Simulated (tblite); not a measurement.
C$_{7}$H$_{13}$FO: saddle-point search

The run: saddle-point search of C$_{7}$H$_{13}$FO. Method and program: GFN2-xTB saddle search (eigenvector following) and harmonic vibrations, gas phase (tblite 0.8.0).

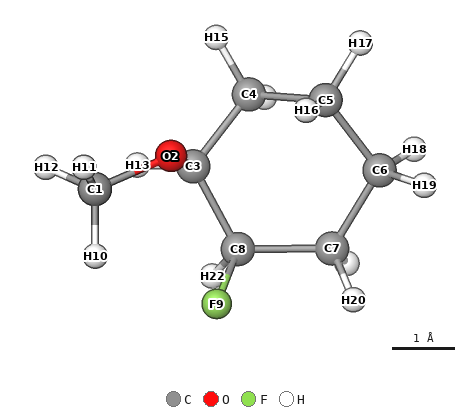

*The input geometry (ball-and-stick view, seen at a tilt; atoms are numbered from 1 in the order of the input).*

Bond lengths as drawn: C–C 1.52 to 1.56 Å, C–F 1.38 Å, C–H 1.09 to 1.10 Å and C–O 1.41 Å.

## Input
```
{"job": {"xc": "GFN2-xTB", "basis": "xTB", "kind": "saddle"}, "charge": 0, "multiplicity": 1}
C      2.892909    -0.039381     0.127763
O      1.575682    -0.420781     0.437231
C      0.644055    -0.334973    -0.619093
C     -0.430569    -1.387905    -0.351893
C     -1.123942    -1.021339     0.953298
C     -2.023739     0.189714     0.738590
C     -1.411371     1.286025    -0.156554
C     -0.002857     1.074320    -0.744462
F      0.843501     2.002039    -0.161152
H      2.985294     1.036318    -0.043795
H      3.491869    -0.313666     0.994765
H      3.261667    -0.575880    -0.756019
H      1.161784    -0.556125    -1.567428
H     -1.141204    -1.412100    -1.179433
H      0.049843    -2.363033    -0.268880
H     -0.350790    -0.802327     1.690397
H     -1.721197    -1.855103     1.322322
H     -2.954152    -0.152311     0.278963
H     -2.284779     0.617882     1.707176
H     -1.358225     2.220688     0.404133
H     -2.084807     1.457012    -0.997611
H     -0.018970     1.350927    -1.808319
```

The first line tells a small driver script what to run in tblite; the rest is the geometry in Å.

Run on 1 CPU thread, shared host.

Launch command:
```bash
OMP_NUM_THREADS=1 python <driver script> task.json out
```

## What the program printed
```
step      E/eV     max force
  0    -827.63001   0.0550
  1    -827.63319   0.0692
  2    -827.63547   0.0925
  3    -827.63781   0.1017
  4    -827.63951   0.1366
  5    -827.64189   0.0986
  6    -827.64479   0.0516
  7    -827.64634   0.0771
  8    -827.64801   0.0872
  9    -827.64992   0.1077
 10    -827.65275   0.0581
 11    -827.65476   0.0416
 12    -827.65685   0.0738
 13    -827.65895   0.0865
 14    -827.66148   0.0734
 15    -827.66331   0.0713
 16    -827.66494   0.0364
 17    -827.66537   0.0267
 18    -827.66557   0.0117
 19    -827.66560   0.0041
 20    -827.66561   0.0024
lowest wavenumbers (cm-1): -89.3 53.5 139.5 184.0 272.7 281.3
```

## Trajectory as extended XYZ (Å, eV, eV/Å), 5 of the 12 frames kept, from step=0 to step=20
```
22
Properties=species:S:1:pos:R:3:forces:R:3 step=0 energy=-827.63001
C     2.8929   -0.0394    0.1278    0.0100   0.0030   0.0050
O     1.5757   -0.4208    0.4372    0.0000  -0.0070   0.0050
C     0.6441   -0.3350   -0.6191    0.0150  -0.0020   0.0000
C    -0.4306   -1.3879   -0.3519   -0.0090   0.0040   0.0180
C    -1.1239   -1.0213    0.9533    0.0380   0.0210  -0.0060
C    -2.0237    0.1897    0.7386   -0.0070   0.0060   0.0270
C    -1.4114    1.2860   -0.1566   -0.0080  -0.0290  -0.0460
C    -0.0029    1.0743   -0.7445   -0.0030  -0.0050   0.0330
F     0.8435    2.0020   -0.1612    0.0120   0.0060  -0.0100
H     2.9853    1.0363   -0.0438   -0.0060   0.0050  -0.0150
H     3.4919   -0.3137    0.9948    0.0010  -0.0060  -0.0100
H     3.2617   -0.5759   -0.7560    0.0050  -0.0110   0.0080
H     1.1618   -0.5561   -1.5674   -0.0080  -0.0060   0.0070
H    -1.1412   -1.4121   -1.1794   -0.0060  -0.0110  -0.0010
H     0.0498   -2.3630   -0.2689    0.0140   0.0140  -0.0060
H    -0.3508   -0.8023    1.6904   -0.0170   0.0090  -0.0150
H    -1.7212   -1.8551    1.3223   -0.0140  -0.0220   0.0020
H    -2.9542   -0.1523    0.2790    0.0160   0.0150  -0.0220
H    -2.2848    0.6179    1.7072   -0.0040  -0.0120   0.0020
H    -1.3582    2.2207    0.4041   -0.0030  -0.0080  -0.0110
H    -2.0848    1.4570   -0.9976   -0.0190   0.0280   0.0160
H    -0.0190    1.3509   -1.8083   -0.0070   0.0080   0.0190
22
Properties=species:S:1:pos:R:3:forces:R:3 step=5 energy=-827.64189
C     2.9413   -0.0582   -0.0198    0.0100  -0.0040  -0.0080
O     1.6576   -0.4545    0.3981    0.0380   0.0210  -0.0310
C     0.6423   -0.3460   -0.5765    0.0010  -0.0180   0.0010
C    -0.4029   -1.4082   -0.2404   -0.0170  -0.0160   0.0060
C    -1.1693   -0.9675    0.9987    0.0020   0.0080  -0.0260
C    -2.1215    0.1536    0.6095   -0.0170   0.0590   0.0000
C    -1.4146    1.3086   -0.1270   -0.0900   0.0200   0.0350
C     0.0261    1.0878   -0.6272   -0.0170  -0.0220   0.0050
F     0.8442    1.9298    0.1051    0.0390   0.0360   0.0250
H     2.9970    1.0143   -0.2349   -0.0020  -0.0550   0.0160
H     3.6114   -0.2924    0.8074   -0.0420   0.0110  -0.0450
H     3.2528   -0.6188   -0.9135   -0.0090   0.0230   0.0520
H     1.0768   -0.5624   -1.5669    0.0000   0.0000   0.0030
H    -1.0840   -1.5420   -1.0844    0.0230   0.0020   0.0340
H     0.1237   -2.3472   -0.0601   -0.0250   0.0370  -0.0050
H    -0.4526   -0.6255    1.7458   -0.0060   0.0030  -0.0100
H    -1.7359   -1.7990    1.4183   -0.0080  -0.0190   0.0050
H    -2.9016   -0.2636   -0.0365    0.0830   0.0310   0.0350
H    -2.6153    0.5439    1.5036    0.0200  -0.0200  -0.0830
H    -1.3530    2.1751    0.5383   -0.0250  -0.0770  -0.0430
H    -2.0269    1.6084   -0.9824    0.0430  -0.0290   0.0820
H     0.1042    1.4640   -1.6551   -0.0020   0.0090  -0.0470
22
Properties=species:S:1:pos:R:3:forces:R:3 step=10 energy=-827.65275
C     2.9751   -0.0437   -0.1818    0.0110  -0.0160   0.0000
O     1.7477   -0.4859    0.3433    0.0100   0.0030  -0.0270
C     0.6384   -0.3679   -0.5210    0.0080  -0.0100  -0.0020
C    -0.3686   -1.4379   -0.0894   -0.0210  -0.0240   0.0030
C    -1.2597   -0.9287    1.0337    0.0110  -0.0020  -0.0210
C    -2.1840    0.1314    0.4544    0.0010   0.0150   0.0020
C    -1.3922    1.3343   -0.0700   -0.0310   0.0150   0.0170
C     0.0605    1.0874   -0.5246   -0.0090  -0.0050   0.0060
F     0.8662    1.8621    0.2940    0.0070   0.0100  -0.0010
H     2.9918    1.0380   -0.3460    0.0070  -0.0200   0.0030
H     3.7289   -0.3036    0.5609   -0.0340   0.0120  -0.0310
H     3.2042   -0.5534   -1.1291   -0.0140   0.0160   0.0440
H     0.9699   -0.5929   -1.5499   -0.0010   0.0030   0.0110
H    -0.9848   -1.7272   -0.9452    0.0300   0.0100   0.0460
H     0.2078   -2.3073    0.2338   -0.0330   0.0460  -0.0130
H    -0.6389   -0.5067    1.8252   -0.0140  -0.0050  -0.0220
H    -1.8461   -1.7484    1.4515    0.0090  -0.0010  -0.0030
H    -2.7655   -0.3159   -0.3574    0.0430   0.0120   0.0240
H    -2.8914    0.4770    1.2112    0.0120  -0.0070  -0.0320
H    -1.3199    2.0811    0.7253   -0.0080  -0.0430  -0.0270
H    -1.9440    1.7938   -0.8931    0.0220  -0.0100   0.0370
H     0.2045    1.5146   -1.5259   -0.0070   0.0000  -0.0130
22
Properties=species:S:1:pos:R:3:forces:R:3 step=14 energy=-827.66148
C     2.9859   -0.0284   -0.3070    0.0050  -0.0130  -0.0010
O     1.8092   -0.5007    0.3006    0.0040   0.0000  -0.0140
C     0.6343   -0.3805   -0.4713    0.0040  -0.0100  -0.0020
C    -0.3380   -1.4546    0.0398   -0.0190  -0.0280   0.0050
C    -1.3451   -0.9116    1.0418    0.0100  -0.0070  -0.0180
C    -2.2048    0.1212    0.3282   -0.0160   0.0210  -0.0080
C    -1.3656    1.3517   -0.0095   -0.0420   0.0200   0.0160
C     0.0860    1.0877   -0.4536   -0.0090   0.0020   0.0070
F     0.8944    1.8312    0.3908    0.0010   0.0050  -0.0020
H     2.9813    1.0577   -0.4369    0.0030  -0.0060  -0.0010
H     3.7992   -0.3027    0.3633   -0.0210   0.0050  -0.0160
H     3.1411   -0.5058   -1.2850   -0.0050   0.0080   0.0250
H     0.8834   -0.6149   -1.5215    0.0000   0.0010   0.0060
H    -0.8775   -1.8842   -0.8092    0.0300   0.0170   0.0490
H     0.2723   -2.2397    0.4916   -0.0350   0.0440  -0.0180
H    -0.8221   -0.4526    1.8826   -0.0190  -0.0100  -0.0310
H    -1.9631   -1.7272    1.4214    0.0160   0.0080  -0.0060
H    -2.6165   -0.3216   -0.5845    0.0390   0.0270   0.0560
H    -3.0452    0.4301    0.9549    0.0410  -0.0110  -0.0390
H    -1.2911    1.9759    0.8862   -0.0100  -0.0470  -0.0490
H    -1.8728    1.9421   -0.7769    0.0280  -0.0250   0.0460
H     0.2548    1.5270   -1.4460   -0.0060   0.0010  -0.0060
22
Properties=species:S:1:pos:R:3:forces:R:3 step=20 energy=-827.66561
C     2.9867   -0.0227   -0.3985    0.0020  -0.0010  -0.0010
O     1.8477   -0.4981    0.2740    0.0000  -0.0010   0.0000
C     0.6313   -0.3813   -0.4306    0.0000   0.0000   0.0000
C    -0.3105   -1.4569    0.1422    0.0000  -0.0010   0.0000
C    -1.4170   -0.9106    1.0296    0.0000   0.0000   0.0000
C    -2.2043    0.1203    0.2352    0.0010   0.0000   0.0010
C    -1.3430    1.3616    0.0506    0.0000   0.0010   0.0000
C     0.1001    1.0939   -0.4100    0.0000   0.0010   0.0000
F     0.9231    1.8358    0.4203    0.0000   0.0000   0.0000
H     2.9729    1.0634   -0.5273    0.0010  -0.0010   0.0000
H     3.8368   -0.2955    0.2240   -0.0020   0.0010  -0.0010
H     3.0869   -0.4993   -1.3831    0.0000   0.0010   0.0020
H     0.8217   -0.6267   -1.4904    0.0000   0.0000   0.0000
H    -0.7656   -2.0035   -0.6862    0.0010   0.0010   0.0010
H     0.3173   -2.1508    0.7024   -0.0010   0.0010  -0.0010
H    -0.9906   -0.4448    1.9188    0.0000   0.0000  -0.0010
H    -2.0613   -1.7318    1.3475    0.0000   0.0000   0.0000
H    -2.4839   -0.3000   -0.7336    0.0000   0.0000   0.0000
H    -3.1208    0.4014    0.7564    0.0000   0.0000   0.0000
H    -1.2662    1.8705    1.0142    0.0000   0.0000  -0.0010
H    -1.8207    2.0510   -0.6476    0.0000  -0.0010   0.0000
H     0.2594    1.5242   -1.4082    0.0000   0.0000   0.0010
```

## Key numbers

```json
{"quantity": "outcome", "value": "converged"}
{"quantity": "total energy", "value": "−827.6656 eV"}
{"quantity": "point group", "value": "C1"}
{"quantity": "wall time", "value": "6.8 s"}
{"quantity": "peak memory", "value": "0.19 GiB"}
```

Hardware: one thread of Arm Neoverse V1. The machine was shared with other jobs.
